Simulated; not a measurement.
**C₂H₇AlClN: density, localisation and related maps**

```yaml
atoms:
  - { symbol: Al, position_ang: [0.5689, -0.0258, 1.0696] }
  - { symbol: C, position_ang: [1.1972, 1.4543, -0.3809] }
  - { symbol: N, position_ang: [-0.5901, -0.6200, 0.0185] }
  - { symbol: C, position_ang: [-1.6419, -1.5246, -0.2967] }
  - { symbol: H, position_ang: [0.2811, 0.6006, -0.5384] }
  - { symbol: Cl, position_ang: [1.7396, 0.1954, 2.7902] }
  - { symbol: H, position_ang: [2.2450, 1.1425, -0.3720] }
  - { symbol: H, position_ang: [1.0504, 2.3019, 0.2942] }
  - { symbol: H, position_ang: [0.9989, 1.8287, -1.3887] }
  - { symbol: H, position_ang: [-2.5878, -0.9959, -0.4795] }
  - { symbol: H, position_ang: [-1.4190, -2.0962, -1.2085] }
  - { symbol: H, position_ang: [-1.8424, -2.2608, 0.4922] }
```

A transition-state structure; geometry: PBE0-D4/def2-TZVP.

These are results of an electronic-structure code, RKS PBE0-D4/def2-TZVPP, not measurements.

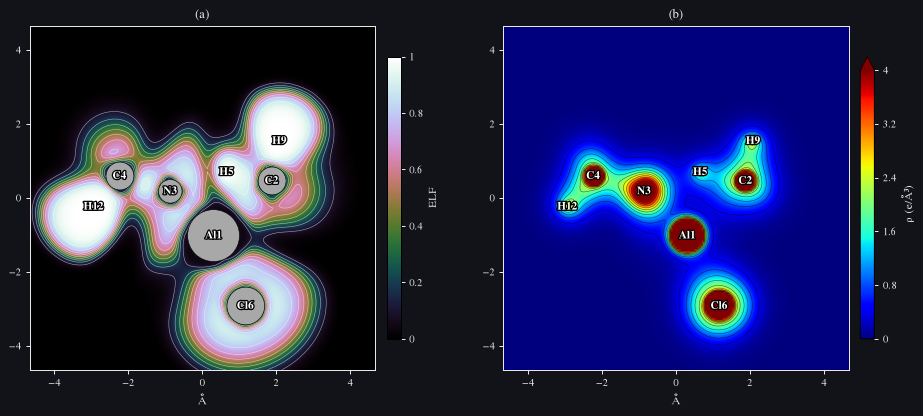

Figure 1. (a) ELF; (b) total electron density on the plane of atoms C2, Al1 and H5. Grey discs cover the atomic cores in the ELF map.

Read the bonding off the picture.

- The plane passes through Al, C, N, H and Cl nuclei.
- C–N (1.42 Å): ρ is about 2 e/Å³ halfway; the ELF peaks at about 0.90 between the atoms: localised, covalent bonding.
- Al–N (1.67 Å): ρ at the midpoint is about 0.97 e/Å³; the ELF peaks at about 0.80 in the valence shell of N, 0.6 Å from its nucleus, and is about 0.45 at the midpoint.
- Al–Cl (2.09 Å): ρ is about 0.74 e/Å³ halfway; the ELF peaks at about 0.85 in the valence shell of Cl, 0.9 Å from its nucleus, and is about 0.80 at the midpoint.
- C–Al (2.17 Å): the density is about 0.44 e/Å³ at the midpoint; the ELF peaks at about 0.85 in the valence shell of C, 0.8 Å from its nucleus, and is about 0.75 at the midpoint.
- C–H (1.09 Å): the density is about 2 e/Å³ at the midpoint; the ELF climbs to about 1 towards the hydrogen, as it does in any bond to H; an ordinary covalent bond to hydrogen.
- The ELF also peaks beside Cl6, away from the bonds: lone-pair regions.

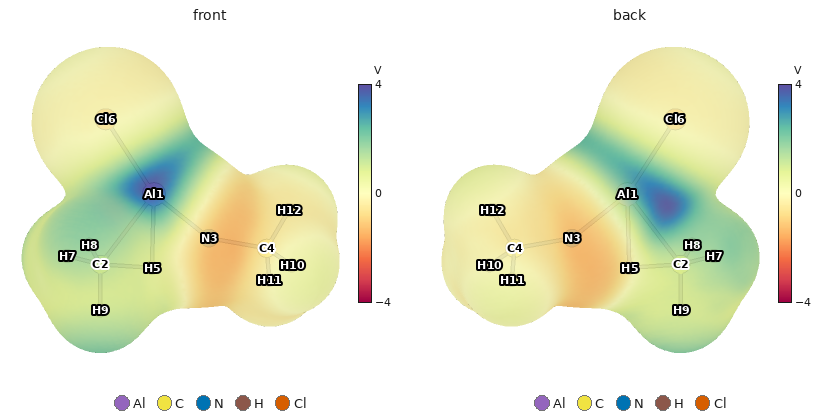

Figure 2. The electrostatic potential painted on the density surface at 0.004 e/bohr³, seen from the front and from behind; red is negative and blue positive.

Where is the surface potential most negative and most positive?

The most negative region (about −1.4 V, or −32 kcal/mol for a unit charge) lies over N3, the most positive (about +3.7 V, or +85 kcal/mol for a unit charge) over Al1. N3 is a likely acceptor of a hydrogen bond.

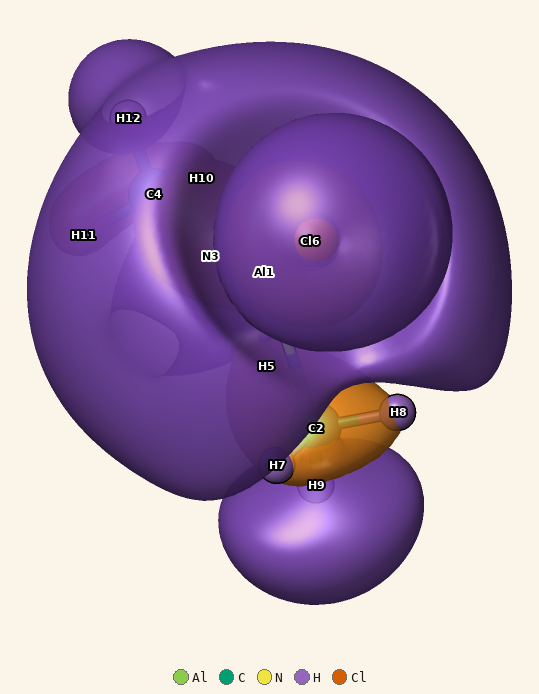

Figure 3. The LUMO at ±0.04 Å⁻³ᐟ² (orange and purple are the two phases), seen at an oblique angle.

Describe this orbital and give its energy.

Its weight (Hirshfeld) is mainly on Al1 (about 50 %), Cl6 (about 15 %), N3 (about 10 %) and C2 (about 5 %). Its energy is −0.87 eV.

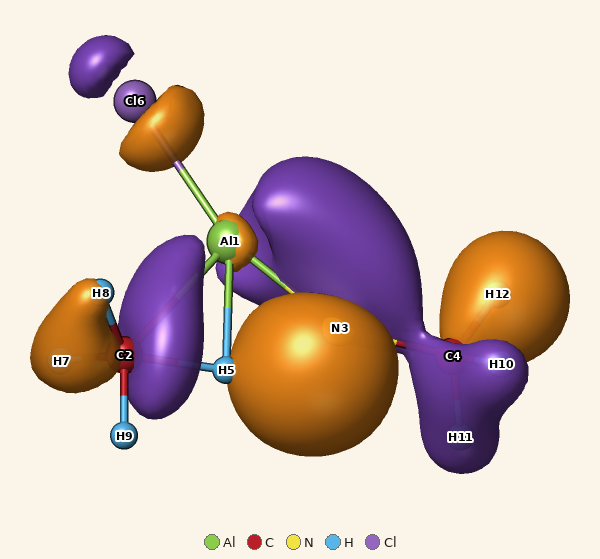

Figure 4. The HOMO−1 at ±0.1 Å⁻³ᐟ² (orange and purple are the two phases), seen at a tilt.

Where does this orbital lie, and at what energy?

By Hirshfeld shares it lies mainly on N3 (about 50 %), Al1 (about 15 %), C4 (about 10 %), C2 (about 5 %) and H12 (about 5 %). Its energy is −6.11 eV.

Time and hardware: the PBE0-D4/def2-TZVPP run behind this (12 atoms in its input) took 2.3 s of wall time on 8 threads of Arm Neoverse V1. The command was `dft run in.yaml --threads 8 --pin off --events-out ev --progress --plain --max-ram 19148MiB`. The host was shared, so the time is rough. The program was a development build.
